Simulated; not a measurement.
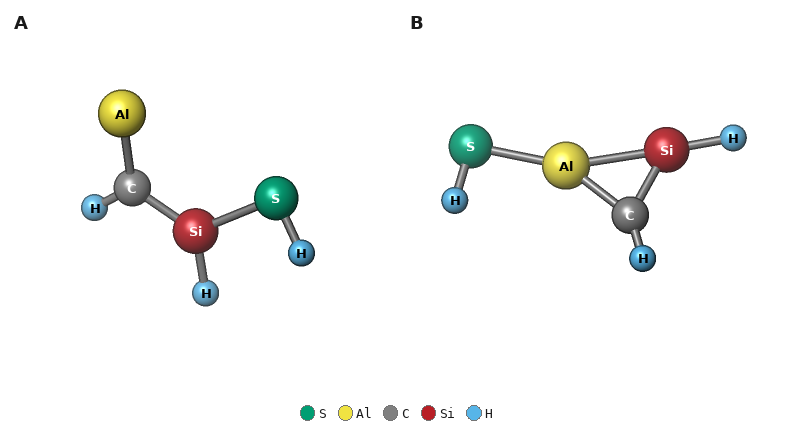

2 stationary structures of one formula. Geometries: PBE0-D4/def2-TZVP. Electronic energies: RHF-CCSD(T) (frozen core)/def2-TZVPP, without zero-point energy. No frequency run is at hand to confirm each as a minimum. Each is one conformer, not always the lowest.

Question: Which structure is the most stable?

Answer: B is lowest (Cs); A lies 4.2 kcal/mol above it (C1).

Give E(B) − E(A) in kcal/mol at these levels too: RHF-CCSD(T) (frozen core)/def2-TZVPP; PBE0-D4/def2-TZVPP; PBE0-D4/def2-TZVP; r2SCAN-D4/def2-TZVPP; ωB97M-V/def2-TZVPP; B3LYP-D4/def2-TZVPP; PBE-D4/def2-TZVPP.

| level | E(B) − E(A) (kcal/mol) |
| --- | --- |
| RHF-CCSD(T) (frozen core)/def2-TZVPP | −4.2 |
| PBE0-D4/def2-TZVPP | −4.5 |
| PBE0-D4/def2-TZVP | −4.5 |
| r2SCAN-D4/def2-TZVPP | −8.0 |
| ωB97M-V/def2-TZVPP | −2.1 |
| B3LYP-D4/def2-TZVPP | +0.3 |
| PBE-D4/def2-TZVPP | −4.2 |

Cost: 14 timed runs behind this (inputs of 7 atoms) took 2.6 to 81 s of wall time each (median 6 s), on 2 threads of Arm Neoverse V2. The hosts were shared, and the program was a development build.
